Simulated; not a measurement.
# Stack of Al2S2 under honeycomb GeS, upper layer turned by 180° in a perpendicular field, part 3 of 4

What dipole does a perpendicular field induce in the stack of Al2S2 under honeycomb GeS, upper layer turned by 180°, and does the gap follow? A positive field points along +c.

Plane-wave DFT, PBE-D3(BJ), built-in PAW (the session's first sound run).

So far, gap along the path (eV): step 3 (single point, field 0) 1.91; step 5 (field -0.05 V/Å) 1.92; step 6 (field 0.1 V/Å) 1.85; step 7 (field 0.2 V/Å) 1.78; step 8 (field 0.3 V/Å) 1.69.

## Step 9: Response, atoms held

This step: plane-wave DFT, PBE-D3(BJ), built-in PAW; response to a field along the normal, atoms held.

The dipoles give the slope, and the difference of two potentials shows where the field is screened.

Numbers from this step:

| Quantity | Value |
| --- | --- |
| equivalent conductor thickness p/(ε₀AE) | 10.10 Å |
| distance between the outer atoms | 9.209 Å |

Dipole of the cell against applied field:

| applied field (V/Å) | dipole of the cell (e·Å) |
| --- | --- |
| -0.050 | 0.0119 |
| 0.000 | 0.0419 |
| 0.050 | 0.0718 |
| 0.100 | 0.102 |
| 0.200 | 0.162 |
| 0.300 | 0.221 |

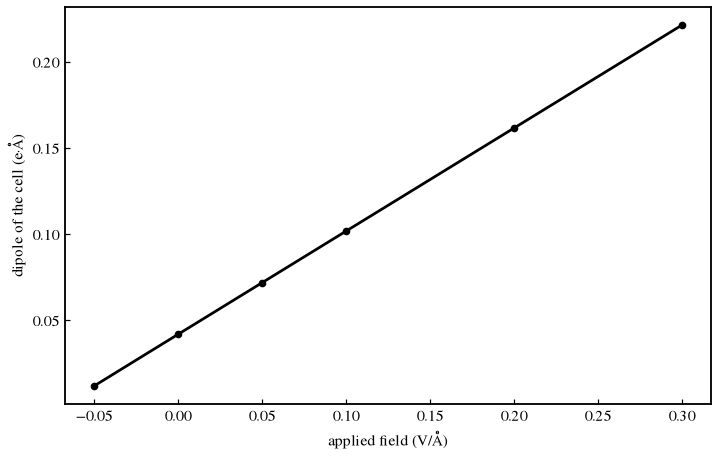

Dipole of the cell, plotted against applied field.

Local field over the applied field, running mean. From the potentials at -0.05 and 0.05 V/Å; running mean over 2.5 Å. The local field over applied field by z:

| z (Å) | local field over applied field |
| --- | --- |
| 6 | 0.972 |
| 8 | 0.490 |
| 10 | 0.114 |
| 12 | 0.126 |
| 14 | 0.207 |
| 16 | 0.326 |
| 18 | 0.0713 |
| 20 | 0.646 |
| 22 | 0.984 |

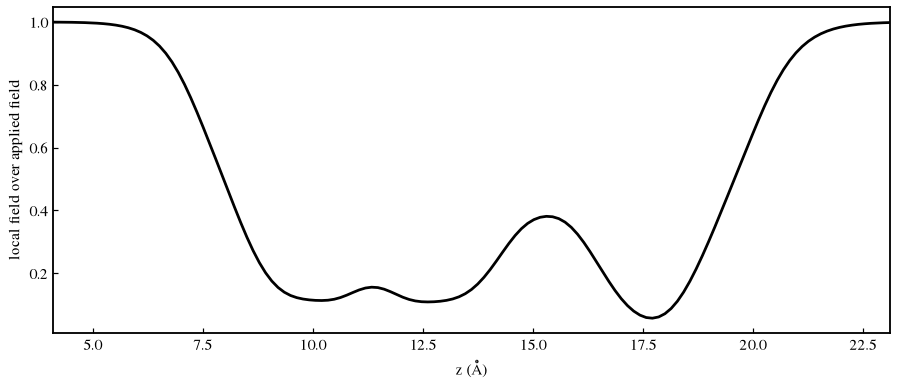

Local field over applied field against z.

The induced electron density oscillates, so the rows of the table below give means over windows of 1 Å about each position, cut where the curve ends. Its maxima inside the range that stand out by 2 % of the span (Å: e/Å³ per V/Å): 8.1: 0.00375, 10.9: 0.00128, 12.8: 0.00153, 16.0: 0.00281, 18.6: -4.7e-4. Its minima: 10.1: -0.00159, 11.9: -0.00119, 14.6: -0.00292, 18.1: -7.1e-4, 19.4: -0.00339.

Electrons, planar mean, per unit field. Induced electron density against z; means over each step:

| z (Å) | induced electron density (e/Å³ per V/Å) |
| --- | --- |
| 5 | 1.6e-5 |
| 6 | 1.5e-4 |
| 7 | 0.00109 |
| 8 | 0.00320 |
| 9 | 9.0e-4 |
| 10 | -9.9e-4 |
| 11 | 6.8e-4 |
| 12 | -5.0e-4 |
| 13 | 7.4e-4 |
| 14 | -0.00139 |
| 15 | -0.00146 |
| 16 | 0.00224 |
| 17 | 8.7e-4 |
| 18 | -4.9e-4 |
| 19 | -0.00216 |
| 20 | -0.00225 |
| 21 | -5.5e-4 |
| 22 | -9.1e-5 |
| 23 | -1.6e-5 |

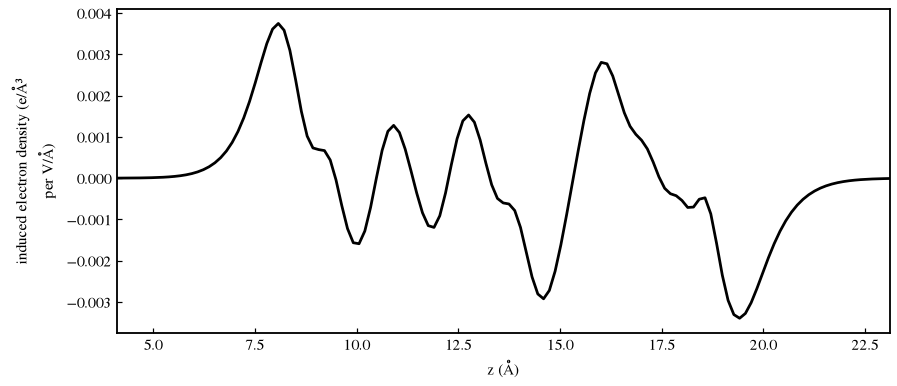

Induced electron density against z.

The smaller of the gaps on the path and on the k-mesh, counted as 0 under 0.03 eV. The gap by applied field:

| applied field (V/Å) | gap (eV) |
| --- | --- |
| -0.050 | 1.92 |
| 0.000 | 1.91 |
| 0.050 | 1.88 |
| 0.100 | 1.85 |
| 0.200 | 1.78 |
| 0.300 | 1.69 |

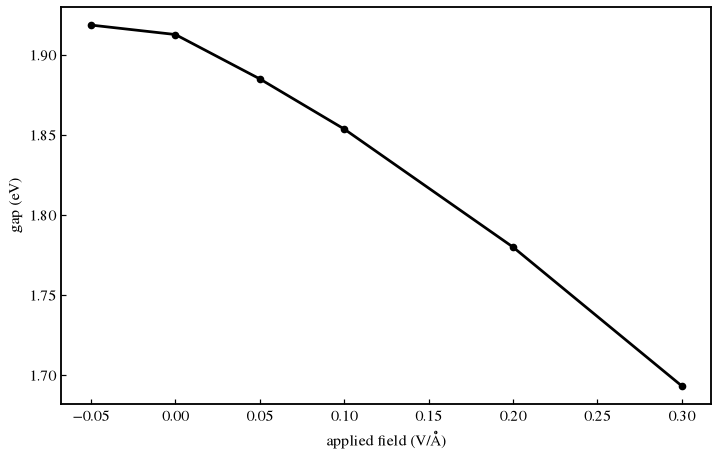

Gap against applied field.

By hand: between -0.05 and 0.05 V/Å the dipole changes by 0.05992 e·Å, a slope of 0.5992 e·Å²/V. A perfect conductor of thickness t has p = ε₀AEt, so t = 180.95 × 0.5992 / 10.737 = 10.10 Å (e/ε₀ = 180.95 V·Å, A in Å²).

The induced dipole is that of a conductor 10.10 Å thick.

## Step 10: Same geometry, cutoff 420 eV, functional LDA

This step: plane-wave DFT, LDA, built-in PAW.

The geometry is kept and the functional is LDA; other changes against the main runs: SCF threshold 1.0e-10 → 1.0e-09 eV, k-mesh 18×18×1 → 6×6×1 and no dispersion term, which doesn't act on the electrons.

The input, input.yaml:

```yaml
crystal:
  lattice:
    - [3.5210192079, 0.0, 0.0]
    - [-1.7605096039, 3.0492920812, 0.0]
    - [0.0, 0.0, 27.2088996152]
  atoms:
    - { symbol: S, position: [0.3333333333, 0.6666666667, 0.3307741264] }
    - { symbol: Al, position: [0.0, 0.0, 0.3707717569] }
    - { symbol: Al, position: [0.0, 0.0, 0.4655268202] }
    - { symbol: S, position: [0.3333333333, 0.6666666667, 0.5054108002] }
    - { symbol: S, position: [0.6666666667, 0.3333333333, 0.619863543] }
    - { symbol: Ge, position: [0.0, 0.0, 0.6692258736] }
kpoints:
  mp_grid: { grid: [6, 6, 1] }
hamiltonian:
  xc: lda
scf:
  occupations: { method: fermi_dirac, width: 0.05 }
  convergence: { dr2_threshold: 1.0e-09 }
efield:
  axis: 3
  dipole_correction: true
  ramp_position: 0.97
  ramp_width: 0.06
  amplitude: 0.1
output:
  write_potential: true
  write_density: true
  volumetric_format: npy
```

Command:

```
> dft run input.yaml --threads 4 --pin off --max-ram 6144MiB --backend cpu --events-out ev --progress --plain --runs-dir out
```

Numbers of over 12 decimals in the logs are rounded to 6 here.

Output:

```text
[...]
Crystal: 6 atoms, lattice volume = 292.132 Å³
Basis set: ecut = 420 eV, 5653 PW (Γ)
Bands: 25, of which v1, the nominal top of the filled ones, is band 19 counted from 1 (18 counted from 0)
Symmetry: 6 space group operations
[...]
k-points: 7 of 36 (time reversal used)
[...]
SCF iter   1: F=—  HF=-7854.681415 eV  |F-HF|=—  |Δ(HF+E_count)|=         —  Δρ=2.61e-2  dr2=2.94e0  ethr=3.10e-3  p=0.069 e·Å  D=4.28e-2 V/Å  ΔV_dip=-1.16 eV  dr2_dipole=4.44e-2  V_vac-E_F(+/−)=6.77/5.46 eV  ⟨swp⟩=8.9  Hψ=1023  notcnv=0
[...]
SCF iter  13: F=-7853.773726 eV  HF=-7853.773726 eV  |F-HF|=6.85e-10  |Δ(HF+E_count)|=   5.65e-9  Δρ=3.94e-7  dr2=8.18e-10  ethr=2.63e-12  p=0.102 e·Å  D=6.29e-2 V/Å  ΔV_dip=-1.71 eV  dr2_dipole=3.68e-11  V_vac-E_F(+/−)=5.34/4.57 eV  ⟨swp⟩=9.3  Hψ=650  notcnv=0
SCF 1 converged in 13 iterations: F = -7853.773726 eV  dr2 = 8.18e-10
[...]
SCF converged after 13 iterations
Free energy (F): -7853.773726 eV
[...]
Internal energy: -7853.773726 eV  (E = F + TS)
E sigma→0 (E₀):  -7853.773726 eV
Entropy (-TS):   -0.000000 eV (-0.000 meV/atom)
Fermi energy:    -0.207074 eV
Dipole field:    D = 0.062923 V/Å  (p = 0.101584 e·Å, saw-weighted, corrected)
Work function:   not extracted (applied field tilts the vacuum); planar V_es + V_field profile in the machine report
[...]
--- Band table (eV; the first three rows and the last of 7) ---
  k-point 0: bands = [... 15 lower, -2.0869, -1.9352, -1.9352, -1.1414, 1.2740, 2.3630, 3.0319, 3.4949, ... 2 higher]
  k-point 1: bands = [... 15 lower, -2.6548, -2.3517, -1.7312, -1.1067, 1.7216, 2.9513, 3.1468, 3.3644, ... 2 higher]
  k-point 2: bands = [... 15 lower, -3.2018, -2.9977, -1.7997, -1.4312, 0.8777, 1.3097, 2.5619, 3.0064, ... 2 higher]
  k-point 6: bands = [... 15 lower, -3.6288, -3.0508, -2.2542, -1.9598, 0.6935, 1.1772, 3.0491, 3.1852, ... 2 higher]
```

The job ended after 2.3 s (4 threads of Arm Neoverse V1, shared host; peak memory 0.49 GiB; 8.3 s of CPU time).

This step gave:

- dipole along the normal: 0.1016 e·Å

The dipole is 0.102 e·Å.

## Step 11: Same geometry, cutoff 420 eV, functional LDA (run 2)

The same run in the opposite field.

Edit input.yaml of step 10 so:

```diff
@@ -24,3 +24,3 @@
   ramp_width: 0.06
-  amplitude: 0.1
+  amplitude: -0.1
 output:
```

Output:

```text
[...]
Crystal: 6 atoms, lattice volume = 292.132 Å³
Basis set: ecut = 420 eV, 5653 PW (Γ)
Bands: 25, of which v1, the nominal top of the filled ones, is band 19 counted from 1 (18 counted from 0)
Symmetry: 6 space group operations
[...]
k-points: 7 of 36 (time reversal used)
[...]
k-point 0: bands = [... 15 lower, -2.1423, -2.1000, -2.1000, -1.1780, 1.0822, 2.4461, 3.1058, 3.3227, ... 2 higher]
  k-point 1: bands = [... 15 lower, -2.5618, -2.5034, -1.8063, -1.1306, 1.5338, 3.0141, 3.1050, 3.3012, ... 2 higher]
  k-point 2: bands = [... 15 lower, -3.1436, -3.0834, -1.9225, -1.4052, 0.7248, 1.3607, 2.6355, 2.8626, ... 2 higher]
  k-point 6: bands = [... 15 lower, -3.5585, -2.9700, -2.4160, -1.9021, 0.7673, 1.0035, 3.0224, 3.1207, ... 2 higher]
[key lines of the parts left out:]
SCF converged after 14 iterations
Free energy (F): -7853.765482 eV
Fermi energy:    -0.213964 eV
Dipole field:    D = -0.011904 V/Å  (p = -0.019218 e·Å, saw-weighted, corrected)
```

Run time: 2.3 s. Hardware: 4 threads; peak memory 0.49 GiB; 8.6 s of CPU time.

The dipole is -0.0192 e·Å.

## Step 12: Response at this level

This step: plane-wave DFT, LDA, built-in PAW; response to a field along the normal, atoms held.

The two signs of the field give the slope at this level.

This step gave:

```yaml
equivalent_conductor_thickness_p_eps_0ae: 10.18 Å
```

The induced dipole is that of a conductor 10.18 Å thick.

## Step 13: Same geometry, cutoff 420 eV, functional PBE

This step: plane-wave DFT, PBE, built-in PAW.

The geometry is kept and the functional is PBE; other changes against the main runs: SCF threshold 1.0e-10 → 1.0e-09 eV, k-mesh 18×18×1 → 6×6×1 and no dispersion term, which doesn't act on the electrons.

Edit input.yaml of step 11 so:

```diff
@@ -15,3 +15,3 @@
 hamiltonian:
-  xc: lda
+  xc: pbe
 scf:
@@ -24,3 +24,3 @@
   ramp_width: 0.06
-  amplitude: -0.1
+  amplitude: 0.1
 output:
```

Output:

```text
[...]
Crystal: 6 atoms, lattice volume = 292.132 Å³
Basis set: ecut = 420 eV, 5653 PW (Γ)
Bands: 25, of which v1, the nominal top of the filled ones, is band 19 counted from 1 (18 counted from 0)
Symmetry: 6 space group operations
[...]
k-points: 7 of 36 (time reversal used)
[...]
k-point 0: bands = [... 15 lower, -1.8388, -1.7578, -1.7578, -0.9436, 1.6407, 2.7549, 3.4150, 3.7892, ... 2 higher]
  k-point 1: bands = [... 15 lower, -2.4608, -2.1673, -1.5081, -0.9156, 2.0480, 3.2712, 3.5019, 3.6841, ... 2 higher]
  k-point 2: bands = [... 15 lower, -3.0006, -2.8057, -1.5788, -1.2357, 1.2091, 1.6046, 2.9247, 3.3368, ... 2 higher]
  k-point 6: bands = [... 15 lower, -3.4278, -2.8562, -2.0122, -1.7494, 0.9455, 1.4796, 3.3051, 3.5106, ... 2 higher]
[key lines of the parts left out:]
SCF converged after 13 iterations
Free energy (F): -8080.052455 eV
Fermi energy:    0.022713 eV
Dipole field:    D = 0.063191 V/Å  (p = 0.102016 e·Å, saw-weighted, corrected)
```

Wall time 2.3 s (4 threads); peak memory 0.51 GiB; 8.5 s of CPU time.

The dipole is 0.102 e·Å.

## Step 14: Same geometry, cutoff 420 eV, functional PBE (run 2)

The same run in the opposite field.

Edit input.yaml of step 13 so:

```diff
@@ -24,3 +24,3 @@
   ramp_width: 0.06
-  amplitude: 0.1
+  amplitude: -0.1
 output:
```

Output:

```text
[...]
Crystal: 6 atoms, lattice volume = 292.132 Å³
Basis set: ecut = 420 eV, 5653 PW (Γ)
Bands: 25, of which v1, the nominal top of the filled ones, is band 19 counted from 1 (18 counted from 0)
Symmetry: 6 space group operations
[...]
k-points: 7 of 36 (time reversal used)
[...]
k-point 0: bands = [... 15 lower, -1.9305, -1.9305, -1.8973, -0.9823, 1.4382, 2.8447, 3.4928, 3.6085, ... 2 higher]
  k-point 1: bands = [... 15 lower, -2.3605, -2.3229, -1.5861, -0.9412, 1.8503, 3.3314, 3.4191, 3.6542, ... 2 higher]
  k-point 2: bands = [... 15 lower, -2.9479, -2.8792, -1.7074, -1.2085, 1.0498, 1.6570, 3.0019, 3.1801, ... 2 higher]
  k-point 6: bands = [... 15 lower, -3.3538, -2.7711, -2.1819, -1.6884, 1.0237, 1.2967, 3.3372, 3.3811, ... 2 higher]
[key lines of the parts left out:]
SCF converged after 13 iterations
Free energy (F): -8080.044035 eV
Fermi energy:    0.032534 eV
Dipole field:    D = -0.011086 V/Å  (p = -0.017897 e·Å, saw-weighted, corrected)
```

Run time: 2.4 s. Hardware: 4 threads; peak memory 0.51 GiB.

The dipole is -0.0179 e·Å.

## Step 15: Response at this level

This step: plane-wave DFT, PBE, built-in PAW; response to a field along the normal, atoms held.

The induced dipole is that of a conductor 10.10 Å thick.

## Step 16: Same geometry, cutoff 500 eV, functional r2SCAN

This step: plane-wave DFT, r2SCAN, built-in PAW.

The geometry is kept and the functional is r2SCAN; other changes against the main runs: SCF threshold 1.0e-10 → 1.0e-09 eV, cutoff 420 → 500, k-mesh 18×18×1 → 6×6×1 and no dispersion term, which doesn't act on the electrons.

Edit input.yaml of step 14 so:

```diff
@@ -15,3 +15,3 @@
 hamiltonian:
-  xc: pbe
+  xc: r2scan
 scf:
@@ -24,3 +24,3 @@
   ramp_width: 0.06
-  amplitude: -0.1
+  amplitude: 0.1
 output:
```

Output:

```text
[...]
Crystal: 6 atoms, lattice volume = 292.132 Å³
Basis set: ecut = 500 eV, 7383 PW (Γ), exchange–correlation on 108×108×800 points (64 copies of the dense FFT grid, shifted against one another)
Bands: 25, of which v1, the nominal top of the filled ones, is band 19 counted from 1 (18 counted from 0)
Symmetry: 6 space group operations
[...]
k-point 0: bands = [... 15 lower, -2.0729, -2.0614, -2.0614, -1.1594, 1.8831, 3.2021, 3.8442, 3.8517, ... 2 higher]
  k-point 1: bands = [... 15 lower, -2.7944, -2.4864, -1.7488, -1.1416, 2.1849, 3.5004, 3.8159, 3.9766, ... 2 higher]
  k-point 2: bands = [... 15 lower, -3.3532, -3.1511, -1.8243, -1.4813, 1.3010, 1.7328, 3.2083, 3.5173, ... 2 higher]
  k-point 6: bands = [... 15 lower, -3.7714, -3.1963, -2.2728, -2.0180, 0.9946, 1.5272, 3.4497, 3.6873, ... 2 higher]
[key lines of the parts left out:]
SCF converged after 12 iterations
Free energy (F): -8105.560614 eV
Fermi energy:    -0.057402 eV
Dipole field:    D = 0.061286 V/Å  (p = 0.098941 e·Å, saw-weighted, corrected)
```

The job ended after 6.2 s (4 threads; peak memory 0.98 GiB).

The dipole is 0.0989 e·Å.

## Step 17: Same geometry, cutoff 500 eV, functional r2SCAN (run 2)

The same run in the opposite field.

Edit input.yaml of step 16 so:

```diff
@@ -24,3 +24,3 @@
   ramp_width: 0.06
-  amplitude: 0.1
+  amplitude: -0.1
 output:
```

Output:

```text
[...]
Crystal: 6 atoms, lattice volume = 292.132 Å³
Basis set: ecut = 500 eV, 7383 PW (Γ), exchange–correlation on 108×108×800 points (64 copies of the dense FFT grid, shifted against one another)
Bands: 25, of which v1, the nominal top of the filled ones, is band 19 counted from 1 (18 counted from 0)
Symmetry: 6 space group operations
[...]
k-point 0: bands = [... 15 lower, -2.2435, -2.2435, -2.1315, -1.2020, 1.6695, 3.2972, 3.6602, 3.6602, ... 2 higher]
  k-point 1: bands = [... 15 lower, -2.6873, -2.6502, -1.8270, -1.1711, 1.9785, 3.5546, 3.6556, 4.0386, ... 2 higher]
  k-point 2: bands = [... 15 lower, -3.2980, -3.2235, -1.9566, -1.4545, 1.1290, 1.7931, 3.2867, 3.3527, ... 2 higher]
  k-point 6: bands = [... 15 lower, -3.6921, -3.1049, -2.4525, -1.9517, 1.0796, 1.3337, 3.5019, 3.5324, ... 2 higher]
[key lines of the parts left out:]
SCF converged after 12 iterations
Free energy (F): -8105.552604 eV
Fermi energy:    -0.044712 eV
Dipole field:    D = -0.011725 V/Å  (p = -0.018929 e·Å, saw-weighted, corrected)
```

It took 6.1 s on 4 threads; peak memory 0.98 GiB.

The dipole is -0.0189 e·Å.

## Step 18: Response at this level

This step: plane-wave DFT, r2SCAN, built-in PAW; response to a field along the normal, atoms held.

The induced dipole is that of a conductor 9.93 Å thick.

## Step 19: Same geometry, cutoff 420 eV, functional HSE06

This step: plane-wave DFT, HSE06, built-in PAW.

The geometry is kept and the functional is HSE06; other changes against the main runs: SCF threshold 1.0e-10 → 1.0e-09 eV, k-mesh 18×18×1 → 6×6×1 and no dispersion term, which doesn't act on the electrons.

Edit input.yaml of step 17 so:

```diff
@@ -15,3 +15,3 @@
 hamiltonian:
-  xc: r2scan
+  xc: hse06
 scf:
@@ -24,3 +24,3 @@
   ramp_width: 0.06
-  amplitude: -0.1
+  amplitude: 0.1
 output:
```

Output:

```text
[...]
Crystal: 6 atoms, lattice volume = 292.132 Å³
Basis set: ecut = 420 eV, 5653 PW (Γ)
Bands: 25, of which v1, the nominal top of the filled ones, is band 19 counted from 1 (18 counted from 0)
Symmetry: 6 space group operations
[...]
k-points: 7 of 36 (time reversal used)
[...]
k-point 0: bands = [... 15 lower, -2.4443, -2.3851, -2.3851, -1.4913, 2.0009, 3.2072, 3.8972]
  k-point 1: bands = [... 15 lower, -3.1716, -2.8300, -2.0940, -1.4651, 2.3998, 3.6947, 3.9474]
  k-point 2: bands = [... 15 lower, -3.7628, -3.5332, -2.1536, -1.7991, 1.4495, 1.8684, 3.3489]
  k-point 6: bands = [... 15 lower, -4.2512, -3.6476, -2.5884, -2.3323, 1.1129, 1.7035, 3.6462]
  guard bands above this table: 3 of the run's 25 bands. The solve was not asked for them (output.publish_guard_bands: true or output.eigenvalues: true publishes all)
[key lines of the parts left out:]
Free energy (F): -8083.422071 eV
Fermi energy:    -0.166405 eV
Dipole field:    D = 0.064260 V/Å  (p = 0.103743 e·Å, saw-weighted, corrected)
```

Run time: 36 s. Hardware: 4 threads; peak memory 3.7 GiB.

A gap read on the k-mesh alone can miss the band edges.

The dipole is 0.104 e·Å.

## Step 20: Same geometry, cutoff 420 eV, functional HSE06 (run 2)

The same run in the opposite field.

Edit input.yaml of step 19 so:

```diff
@@ -24,3 +24,3 @@
   ramp_width: 0.06
-  amplitude: 0.1
+  amplitude: -0.1
 output:
```

Output:

```text
[...]
Crystal: 6 atoms, lattice volume = 292.132 Å³
Basis set: ecut = 420 eV, 5653 PW (Γ)
Bands: 25, of which v1, the nominal top of the filled ones, is band 19 counted from 1 (18 counted from 0)
Symmetry: 6 space group operations
[...]
k-points: 7 of 36 (time reversal used)
[...]
--- Band table (eV; the first three rows and the last of 7) ---
  k-point 0: bands = [... 15 lower, -2.5723, -2.5723, -2.5046, -1.5354, 1.7777, 3.3129, 3.8333]
  k-point 1: bands = [... 15 lower, -3.0581, -3.0039, -2.1739, -1.4966, 2.1824, 3.7193, 3.8266]
  k-point 2: bands = [... 15 lower, -3.6947, -3.6283, -2.2884, -1.7730, 1.2750, 1.9277, 3.4310]
  k-point 6: bands = [... 15 lower, -4.1691, -3.5538, -2.7716, -2.2654, 1.2000, 1.5039, 3.7080]
[...]
[key lines of the parts left out:]
Free energy (F): -8083.413069 eV
Fermi energy:    -0.147805 eV
Dipole field:    D = -0.008528 V/Å  (p = -0.013769 e·Å, saw-weighted, corrected)
```

It took 37 s on 4 threads; peak memory 3.7 GiB.

The dipole is -0.0138 e·Å.

## Step 21: Comparing the runs

Times are for 4 threads of Arm Neoverse V1, shared host. The series side by side:

| no. | functional | field | dipole along the normal (e·Å) | time | memory (GiB) |
| --- | --- | --- | --- | --- | --- |
| 1 | lda | 0.1 V/Å | 0.1016 | 2.3 s | 0.49 |
| 2 | lda | -0.1 V/Å | -0.01922 | 2.3 s | 0.49 |
| 3 | pbe | 0.1 V/Å | 0.1020 | 2.3 s | 0.51 |
| 4 | pbe | -0.1 V/Å | -0.01790 | 2.4 s | 0.51 |
| 5 | r2scan | 0.1 V/Å | 0.09894 | 6.2 s | 0.98 |
| 6 | r2scan | -0.1 V/Å | -0.01893 | 6.1 s | 0.98 |
| 7 | hse06 | 0.1 V/Å | 0.1037 | 36 s | 3.7 |
| 8 | hse06 | -0.1 V/Å | -0.01377 | 37 s | 3.7 |

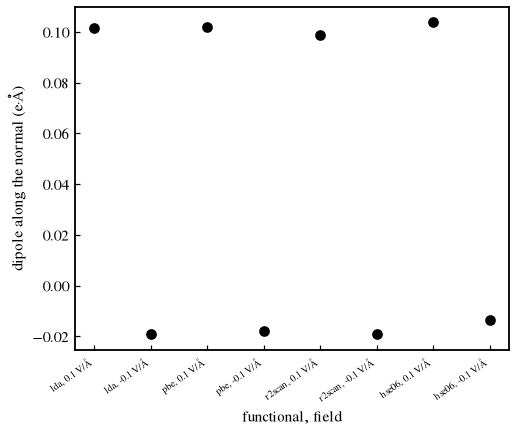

The series as plots.

## Step 22: Response at this level

This step: plane-wave DFT, HSE06, built-in PAW; response to a field along the normal, atoms held.

The induced dipole is that of a conductor 9.90 Å thick.

[end of part 3 of 4]

[Logs are printed without paths, hosts, clocks, repeated set-up lines and the standing remarks that a program may print on its own settings, such as how far it seeks lower states.]

[Hosts, paths, dates, database ids (printed as entryN), source tags and the programs' standing remarks are cut or masked in the printed files.]

[Maps of the electrostatic potential energy from the program leave out the sawtooth potential of an applied field or a dipole correction, so their vacuum need not be flat; planar profiles and work functions include it.]
